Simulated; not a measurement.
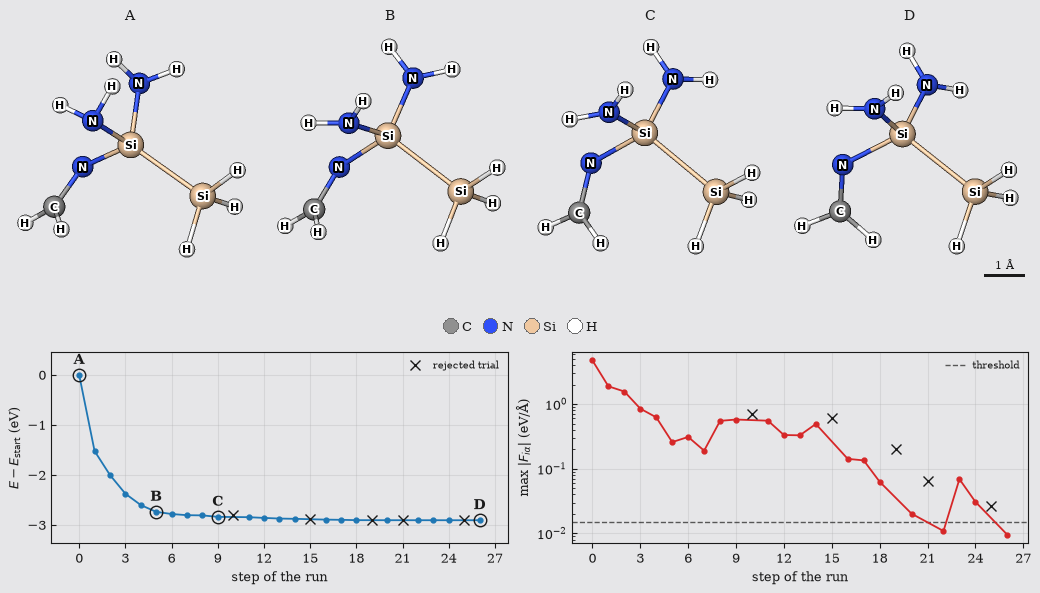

Frames of a relaxation of CH9N3Si2, marked on the history of the run. Style: ball-and-stick. Shown at a tilt.

The run was meant to prepare an end point of a later path (inversion) calculation, from a guessed geometry; whether the relaxed structure still is that end point isn't judged here.

The calculation used RKS PBE-D4/6-31G.

The input:
```yaml
crystal:
  periodic: [false, false, false]
  atoms:
    - { symbol: C, position_ang: [0.0173, -1.9242, -1.3179] }
    - { symbol: "N", position_ang: [-0.1437, -1.5445, -0.0919] }
    - { symbol: Si, position_ang: [0.0873, 0.1109, 0.2904] }
    - { symbol: "N", position_ang: [0.2942, -0.0522, 1.9737] }
    - { symbol: "N", position_ang: [1.7769, 0.2626, 0.04] }
    - { symbol: Si, position_ang: [-1.3022, 1.734, -0.5395] }
    - { symbol: H, position_ang: [-0.1673, -2.9304, -1.6092] }
    - { symbol: H, position_ang: [0.2628, -1.1763, -2.1663] }
    - { symbol: H, position_ang: [0.18385, 0.9652, 2.37533] }
    - { symbol: H, position_ang: [1.28323, -0.17871, 2.13045] }
    - { symbol: H, position_ang: [2.1757, -0.6231, 0.3346] }
    - { symbol: H, position_ang: [2.1221, 0.9192, 0.7939] }
    - { symbol: H, position_ang: [-1.3785, 1.6984, -2.0442] }
    - { symbol: H, position_ang: [-2.7204, 1.5058, -0.0389] }
    - { symbol: H, position_ang: [-0.8948, 3.074, -0.1169] }
basis:
  gaussian: { orbitals: "6-31G" }
hamiltonian:
  xc: pbe
  dispersion: d4
relax:
  f_tol: 0.015
  max_steps: 40
output:
  orbitals: {}
```

Run as
```bash
dft run input.yaml --threads 1 --pin off --max-ram 2048MiB --backend cpu --events-out ev --progress --plain --runs-dir out
```

> What happens along the run?

After 21 accepted moves (26 points after the start) the energy has fallen by 2.903 eV. The largest force component goes from 4.7 to 0.0095 eV/Å. The line search rejected the trial steps at points 10, 15, 19, 21, 25 of the run, counted from 0. The forces were under the threshold at step 22 (counted from 0), but the run went on from there. The largest move after the best rigid fit is that of H8, 1.56 Å. Largest moves by element: H 1.56 Å, N 0.79 Å, Si 0.42 Å, C 0.31 Å. Some distances before and after: N2–Si3 1.715 → 1.841 Å, Si3–Si6 2.292 → 2.384 Å, N4–H9 1.099 → 1.016 Å, Si3–N4 1.704 → 1.766 Å. Among the angles between lasting bonds that change: N4–Si3–N5 91.9° → 113.6°, Si3–N5–H12 105.8° → 124.3°, Si3–N4–H9 105.1° → 122.7°. Among other motions, groups turn about N2–Si3 by about 80°. The run took 2.4 min on 1 thread of Arm Neoverse V2 (shared host), peak memory 0.14 GiB. From step 0 to 5: H10 moves most (0.93 Å), energy −2.736 eV. From step 5 to 9: H8 moves most (0.77 Å), energy −0.100 eV. From step 9 to 26: H8 moves most (0.89 Å), energy −0.068 eV.

| step | E − E(0), eV | largest force component, eV/Å | note |
| --- | --- | --- | --- |
| 0 | 0.0000 | 4.7321 |  |
| 1 | -1.5210 | 1.8854 |  |
| 2 | -1.9995 | 1.5652 |  |
| 3 | -2.3730 | 0.8505 |  |
| 4 | -2.5999 | 0.6238 |  |
| 5 | -2.7356 | 0.2583 |  |
| 6 | -2.7788 | 0.3103 |  |
| 7 | -2.8025 | 0.1904 |  |
| 8 | -2.8064 | 0.5503 |  |
| 9 | -2.8358 | 0.5773 |  |
| 10 | -2.8031 | 0.6909 | rejected |
| 11 | -2.8425 | 0.5536 |  |
| 12 | -2.8568 | 0.3323 |  |
| 13 | -2.8698 | 0.3290 |  |
| 14 | -2.8752 | 0.4928 |  |
| 15 | -2.8715 | 0.6099 | rejected |
| 16 | -2.8912 | 0.1422 |  |
| 17 | -2.8951 | 0.1347 |  |
| 18 | -2.9018 | 0.0629 |  |
| 19 | -2.9001 | 0.2014 | rejected |
| 20 | -2.9029 | 0.0202 |  |
| 21 | -2.9028 | 0.0654 | rejected |
| 22 | -2.9031 | 0.0109 |  |
| 23 | -2.9032 | 0.0691 |  |
| 24 | -2.9033 | 0.0308 |  |
| 25 | -2.9033 | 0.0266 | rejected |
| 26 | -2.9033 | 0.0095 |  |

Limits of the set-up: the basis has no polarisation functions, which atoms past neon need.
